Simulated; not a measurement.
**BH3O3 (boric acid) at HF/Sapporo-TZP (sfX2C, density fitting with def2-universal-jkfit, accuracy low, 1 point charge)**

What is the vertical singlet–triplet gap of BH3O3 (boric acid) at HF/Sapporo-TZP (sfX2C, density fitting with def2-universal-jkfit, accuracy low, 1 point charge)? 

The results are computed with an electronic-structure code.

## (1) The molecule

BH3O3 has 7 atoms, charge 0, and is taken as a singlet. As SMILES, `OB(O)O`. Geometry: relaxed at PBE0-D4/def2-TZVP.

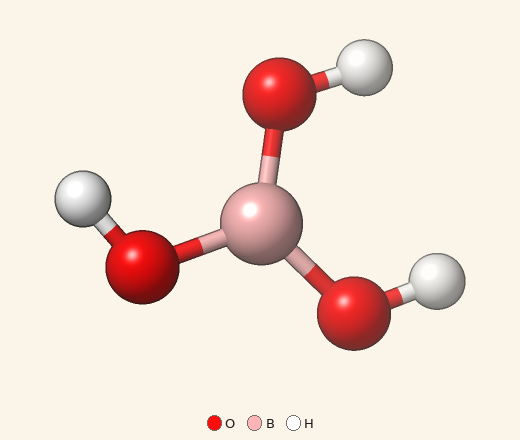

The structure, seen from a chosen angle (oxygen red, boron pink, hydrogen white).

## (2) A single-point energy at HF/Sapporo-TZP (sfX2C, density fitting with def2-universal-jkfit, accuracy low, 1 point charge)

input.yaml reads:

```yaml
crystal:
  periodic: [false, false, false]
  atoms:
    - symbol: O
      position_ang: [-1.109700, 0.802600, 0.321900]
    - symbol: B
      position_ang: [-0.012200, -0.006800, 0.228700]
    - symbol: O
      position_ang: [0.501200, -0.469300, 1.400100]
    - symbol: O
      position_ang: [0.600700, -0.381300, -0.945400]
    - symbol: H
      position_ang: [-1.457400, 1.118600, -0.511500]
    - symbol: H
      position_ang: [1.266800, -1.028200, 1.254500]
    - symbol: H
      position_ang: [0.210500, -0.035700, -1.748300]
basis:
  gaussian:
    orbitals: Sapporo-TZP.json
    fitting: {mean_field: def2-universal-jkfit}
    point_charges: [{charge: 2, position_ang: [-4.9165, 1.4414, 2.6135]}]
hamiltonian: {xc: hf, pseudopotentials: {relativity: scalar}}
accuracy: low
output: {orbitals: {seedname: orbitals}}
```

The basis set Sapporo-TZP is read from a file made from the Basis Set Exchange's data (not shown).

The run is started by

```bash
$ dft run input.yaml --threads 1 --pin off --max-ram 2610MiB --events-out events.jsonl --progress --plain --runs-dir runs
```

The log of the run:

```text
Warning: RAYON_NUM_THREADS=1 ignored (pool sized by the plan → 1); use --threads N
Functional definition: HF
  name "HF"
  exchange = exact_x
  correlation = 0
360 factors; integrals over basis functions are off by at most 6.6e-1 eV
mean field evaluation 1: about -6837.7428 eV, gradient 5.1e1 eV
mean field evaluation 2: about -6840.9608 eV, gradient 2.9e1 eV
mean field evaluation 4: about -6842.2210 eV, gradient 5.2e-1 eV
mean field -6842.22183193 eV, -251.4470144991 hartree, gradient 1.5e-5 eV, S^2 0.000000; 0 other end points of the search recorded, 0 dependent functions left out
reference -6842.22183193 eV, -251.4470144991 hartree; 16, 16 occupied and 146, 146 virtual orbitals, 360 factors
Total energy: -6842.22183193 eV, -251.4470144991 hartree
Relativity: scalar
```

It took 0.91 s on 1 thread of Arm Neoverse V2, shared host; peak memory 0.14 GiB.

## (3) The triplet, same level

Changes to input.yaml since step 2:

```diff
@@ -22,2 +22,3 @@
     point_charges: [{charge: 2, position_ang: [-4.9165, 1.4414, 2.6135]}]
+magnetization: {spin_polarized: false, initial_magnetization: 2}
 hamiltonian: {xc: hf, pseudopotentials: {relativity: scalar}}
```

The basis set Sapporo-TZP is read from a file made from the Basis Set Exchange's data (not shown).

The run is started by

```bash
$ dft run input.yaml --threads 1 --pin off --max-ram 2610MiB --events-out events.jsonl --progress --plain --runs-dir runs
```

The log of the run, cut to the lines that bear on the results:

```text
Warning: RAYON_NUM_THREADS=1 ignored (pool sized by the plan → 1); use --threads N
Functional definition: HF
  name "HF"
[...]
360 factors; integrals over basis functions are off by at most 6.6e-1 eV
[...]
mean field -6834.82834485 eV, -251.1753088600 hartree, gradient 1.7e-5 eV, S^2 2.000000; 1 other end points of the search recorded, 0 dependent functions left out
reference -6834.82834485 eV, -251.1753088600 hartree; 17, 15 occupied and 145, 147 virtual orbitals, 360 factors
Total energy: -6834.82834485 eV, -251.1753088600 hartree
Relativity: scalar
```

Wall time 12 s (1 thread of Arm Neoverse V2, shared host); peak memory 0.16 GiB.

## (4) Outcome

Level: HF/Sapporo-TZP (sfX2C, density fitting with def2-universal-jkfit, accuracy low, 1 point charge).

| quantity | value |
| --- | --- |
| singlet: total energy | -251.44701 Eh |
| singlet: HOMO–LUMO gap | 15.55 eV |
| triplet: total energy | -251.17531 Eh |
| triplet: ⟨S²⟩ | 2.000 |
| vertical energy of the triplet above the singlet | 7.393 eV |

What this shows: At this shape the triplet lies 7.39 eV (713 kJ/mol) above the singlet. The accuracy setting (singlet) is loose, so the last digits carry no meaning. The accuracy setting (triplet) is loose, so the last digits carry no meaning.
